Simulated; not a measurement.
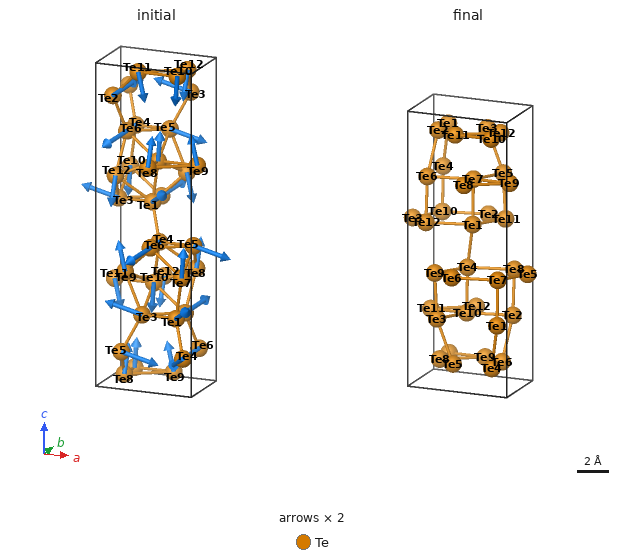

The structure of a crystal of Te (built on the alpha-boron_166 type) (coarse preliminary run) before (left) and after (right) a relaxation, at one scale. The blue arrows give the displacements (the part carried along by the change of the cell is left out), magnified 2 times.

Style: ball-and-stick. Shown: the conventional cell (3 times the calculation's cell), slightly off an axis. Lengths and directions refer to the drawn axes.

Case: alpha-boron type (R-3m, No. 166).

Level of theory: DFT PBEsol, scalar-relativistic, plane waves, PAW. Set-up: plane-wave cutoff 420 eV; k-point mesh 3 × 3 × 3; occupations gaussian; smearing width 0.1 eV; no spin polarisation; cell and atoms relaxed; force threshold 0.04 eV/Å; at most 70 steps.

**Summarise the run.**

The largest moves relative to the cell, 1.32 Å, are those of Te1, Te2, Te3, Te4, Te5 and Te6. Te5 goes in a general direction near [2 1 0]. Cell: a = b 8.325 → 8.618 Å (+3.5 %), c 21.296 → 18.112 Å (−14.9 %). Volume −8.9 %. Some distances before and after: Te7–Te11 6.374 → 3.589 Å, Te1–Te2 2.968 → 5.235 Å, Te1–Te2 (another image) 5.356 → 3.382 Å, Te7–Te11 (another image) 3.022 → 4.319 Å. Among the angles between lasting bonds that change: Te4–Te8–Te5 58.1° → 115.3°, Te3–Te5–Te7 124.0° → 82.2°, Te3–Te5–Te11 129.2° → 162.8°. The space group stays R-3m (No. 166). The energy falls by 542 meV per atom in 13 accepted moves (16 points after the start). The largest force component goes from 1.9 to 0.023 eV/Å. Pressure: 6.33 GPa at the start and −0.05 GPa at the end. The line search rejected the trial steps at points 12, 13 of the run. At 1 point the geometry stayed and the basis and grid were re-selected for the new cell (energy shift of 0.2 meV per atom at most each time).

Time and hardware: the PBEsol cell relaxation behind this (12 atoms in its input) took 3 min of wall time on one thread (processor not recorded). The program was a development build.
